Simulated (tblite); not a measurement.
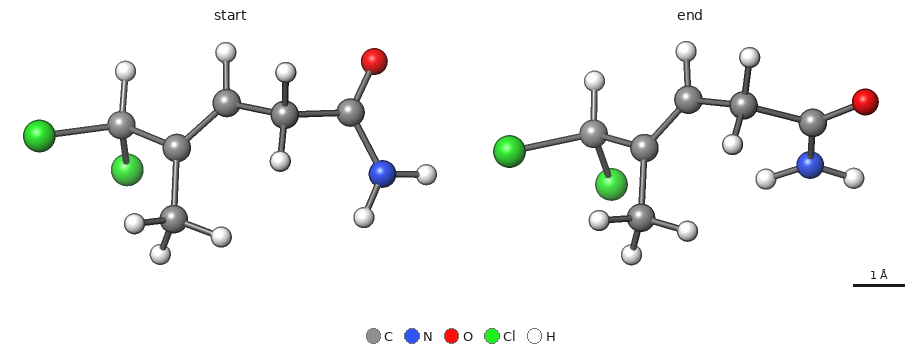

The structure of C$_{6}$H$_{9}$Cl$_{2}$NO before (left) and after (right) a relaxation, at one scale.

The picture is a ball-and-stick view, seen at a tilt.

Method: GFN2-xTB geometry optimisation, gas phase in tblite. 

Summarise the run.

Answer. After 182 geometry steps the energy has fallen by 19.0 kJ/mol. The largest move after the best rigid fit is that of an H atom, 1.95 Å. By element the largest moves are H 1.95 Å, O 1.63 Å, N 0.90 Å, Cl 0.56 Å, C 0.37 Å. Among the contacts that change: C–C 1.372 → 1.333 Å, C–C 1.523 → 1.494 Å, C–N 1.373 → 1.349 Å, C–C 1.513 → 1.535 Å. Bond angles that change, for instance: C–C–H 111.4° → 106.7°, C–C–C 109.4° → 113.4°, C–C–C 123.1° → 125.8°. Among other motions, groups turn about C–C by about 75°.

Cost: a run of the GFN2-xTB geometry optimisation behind this (19 atoms in its input) took 3 s of wall time on one thread of Intel Xeon, with a peak memory of 0.18 GiB. The host was shared with other jobs.
